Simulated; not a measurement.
## Electronic structure of ClH5SiSn in real space

| atom | x (Å) | y (Å) | z (Å) |
| --- | --- | --- | --- |
| Cl | -4.3999 | -1.2581 | 0.2253 |
| Si | -2.4794 | -2.0608 | 0.2098 |
| Sn | -0.8625 | -0.2272 | -0.5750 |
| H | -2.1638 | -2.5321 | 1.5901 |
| H | -2.4777 | -3.2384 | -0.7069 |
| H | -1.3014 | 0.2840 | -2.1482 |
| H | 0.7501 | -0.8087 | -0.6057 |
| H | -0.9544 | 1.1074 | 0.4924 |

Geometry: PBE0-D3(BJ)/def2-SVP; core potentials replace the inner electrons of Sn.

All numbers below come from an electronic-structure code, isolated molecule in a Gaussian basis; Kohn-Sham density functional theory, functional PBE0.

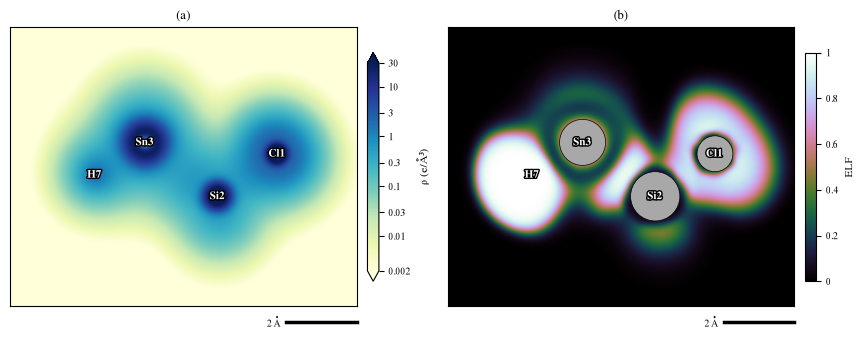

Figure 1. (a) electron density; (b) ELF on the plane of atoms Cl1, Si2 and Sn3. Grey discs cover the atomic cores in the ELF map.

Describe what can be read from this map.

Answer. The plane passes through Cl, Si, Sn and H nuclei. Si–Cl (2.08 Å): the density is about 0.85 e/Å³ at the midpoint; the ELF peaks at about 0.85 between the atoms; a polar covalent bond. Si–Sn (2.57 Å): the density is about 0.52 e/Å³ at the midpoint; the ELF peaks at about 0.95 between the atoms (localised, covalent bonding). Sn–H (1.71 Å): the density is about 1.2 e/Å³ at the midpoint; the ELF climbs to about 1 towards the hydrogen. The ELF also peaks beside Cl1, away from the bonds: lone-pair regions.

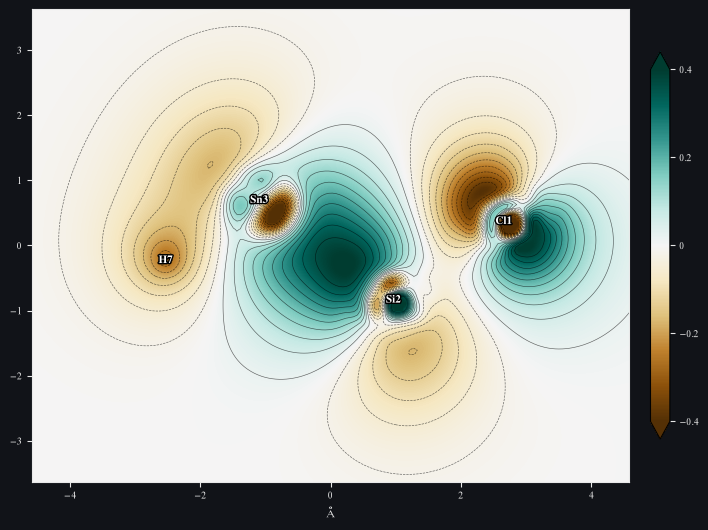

Figure 2. The HOMO on the plane of atoms Cl1, Si2 and Sn3 (values in Å⁻³ᐟ²; the overall sign is arbitrary).

What is the character of this orbital?

Answer. By Hirshfeld shares it lies mainly on Sn3 (30 %), Si2 (25 %) and Cl1 (20 %). Its energy is −7.92 eV.

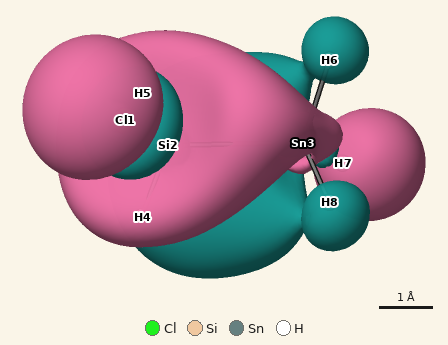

Figure 3. The LUMO at ±0.05 Å⁻³ᐟ² (teal and pink are the two phases), seen from one side.

Describe this orbital and give its energy.

Answer. By Hirshfeld shares it lies mainly on Si2 (40 %), Sn3 (20 %) and Cl1 (20 %). Its energy is −0.82 eV.

The run behind this (8 atoms in its input) took 6.3 s on 2 threads of Arm Neoverse V2. Command: `dft run input.yaml --threads 2 --pin off --max-ram 4350MiB --events-out events.jsonl --progress --plain --runs-dir runs`. The host was shared with other jobs. The program was a development build.
